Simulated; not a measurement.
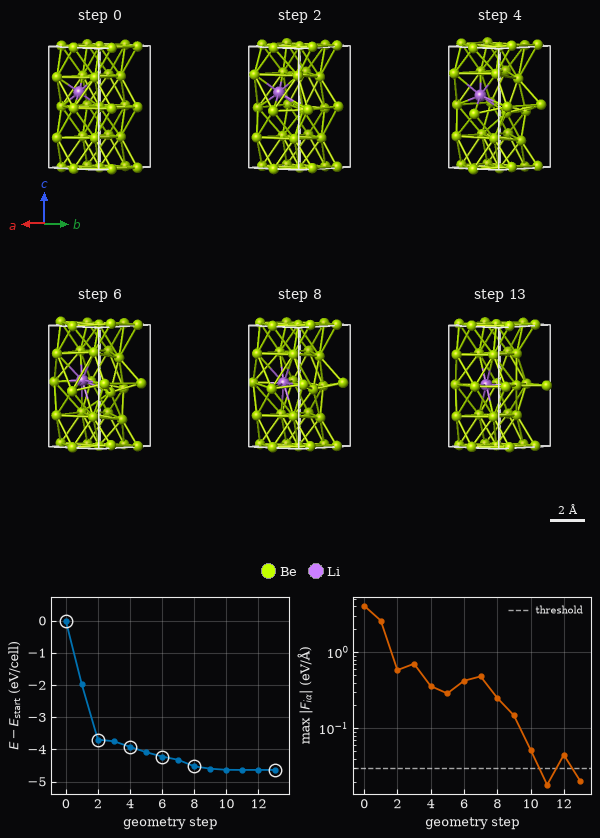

Frames of a relaxation of a defect cell of composition LiBe$_{16}$, marked on the history of the run. Style: ball-and-stick. Shown: the cell of the calculation (origin shifted), from a free direction.

It is an interstitial Li in hcp Be. The run was meant to prepare an end point of a later path (interstitial hop) calculation, from a guessed geometry; whether the relaxed structure still is that end point isn't judged here.

These are results of DFT PBE, scalar-relativistic, plane waves, PAW, not measurements. Set-up: plane-wave cutoff 420 eV; k-point mesh 5 × 5 × 3; occupations gaussian; smearing width 0.1 eV; no spin polarisation; atoms relaxed in a fixed cell; force threshold 0.03 eV/Å; at most 60 steps.

What happens along the run?

The energy falls by 4.639 eV per cell of the calculation in 13 geometry steps. The largest force component goes from 4.1 to 0.02 eV/Å. A Be atom moves most: 1.13 Å roughly along [−1 3 0]. By element the largest moves are Be 1.13 Å, Li 0.97 Å. The cell stays as it was. Among the contacts that change: Be–Be 2.290 → 3.696 Å, Be–Be 2.229 → 3.262 Å, Be–Li 1.670 → 2.627 Å, Be–Be 3.196 → 2.242 Å. New near contacts form: Be–Li (2.75 → 2.00 Å), Be–Li (2.96 → 2.18 Å), Be–Li (2.97 → 2.22 Å). Near contacts open: Be–Li (1.67 → 2.63 Å). Among the angles between lasting bonds that change: Be–Li–Be 93.7° → 178.8°, Be–Li–Be 174.6° → 107.6°, Be–Li–Be 174.8° → 114.8°. From step 0 to 2: Be atoms move most (0.29 Å), energy −3.699 eV per cell of the calculation. From step 2 to 4: a Be atom moves most (0.28 Å), energy −0.222 eV per cell of the calculation. From step 4 to 6: the Li atom moves most (0.40 Å), energy −0.302 eV per cell of the calculation. From step 6 to 8: a Be atom moves most (0.35 Å), energy −0.304 eV per cell of the calculation. From step 8 to 13: a Be atom moves most (0.33 Å), energy −0.112 eV per cell of the calculation.

```tsv
step	E − E(0), meV/atom	largest force component, eV/Å
0	0.00	4.0898
1	-116.63	2.6100
2	-217.58	0.5829
3	-220.49	0.7063
4	-230.67	0.3598
5	-240.44	0.2879
6	-248.42	0.4218
7	-254.38	0.4821
8	-266.32	0.2517
9	-270.62	0.1482
10	-272.67	0.0526
11	-272.86	0.0181
12	-272.86	0.0449
13	-272.90	0.0201
```

Limits of the set-up: the periodic images lie only 4.0 Å apart, so the values are limited by the cell's size.

Time and hardware: the PBE relaxation behind this (17 atoms in its input) took 4.4 min of wall time on one thread (processor not recorded). Launch command: `dft run input.yaml --threads 1 --pin off --max-ram 3072MiB --backend cpu --events-out ev --progress --plain --runs-dir out`. The program was a development build.
